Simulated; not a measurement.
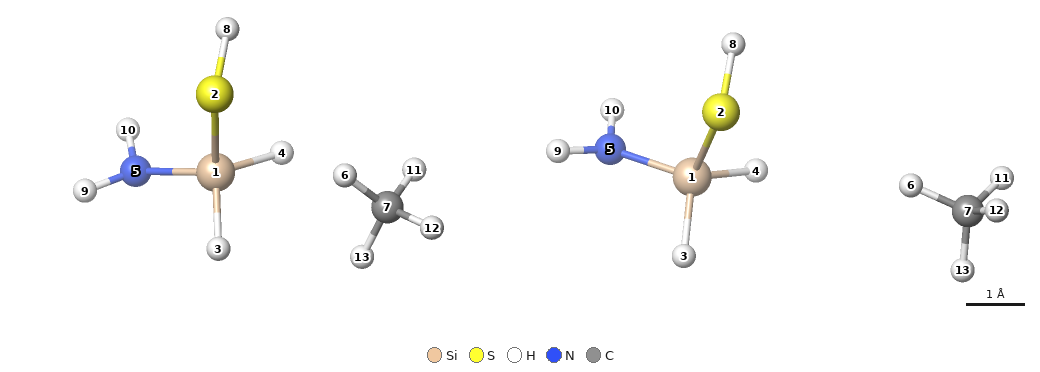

Two geometries of CH₉NSSi, drawn at one scale. One is the start of a relaxation, the other its converged end. Style: ball-and-stick. Shown at a tilt.

Theory: UHF/def2-SVP. Settings: collinear spin; force threshold 0.03 eV/Å; at most 50 steps.

Q: Which geometry has the lower energy?

A: The right one is the relaxed one. The run was meant to prepare an end point of a later path (reaction) calculation, from a guessed geometry; whether the relaxed structure still is that end point isn't judged here. H13 moves most after the best rigid fit: 1.51 Å. By element the largest moves are H 1.51 Å, C 1.12 Å, N 0.89 Å, Si 0.83 Å, S 0.45 Å. Near-neighbour distances that change, for instance: H6–C7 1.079 → 1.089 Å, Si1–S2 2.166 → 2.170 Å, Si1–N5 1.719 → 1.715 Å. Bond angles that change, for instance: H3–Si1–N5 106.8° → 110.6°, H3–Si1–H4 115.6° → 112.3°. The energy falls by 27.7 kJ/mol in 24 accepted moves (27 points after the start). Largest force component: 0.62 eV/Å at the start, 0.027 eV/Å at the end. The line search rejected the trial steps at points 4, 11, 16 of the run, counted from 0. The forces were under the threshold at step 17 (counted from 0), but the run went on from there.

Limits of the set-up: the start holds two separate molecules, 2.5 Å apart at their closest, whose relative position is a soft coordinate and is computed without a dispersion correction; Hartree-Fock leaves out electron correlation.

Timing: the run behind this (13 atoms in its input) took 71 s of wall time on 2 threads of Intel Xeon at 2.7 GHz, with a peak memory of 0.3 GiB. The command was `dft run input.yaml --threads 2 --pin off --max-ram 3072MiB --backend cpu --events-out ev --progress --plain --runs-dir out`. The host was shared, and the program was a development build.
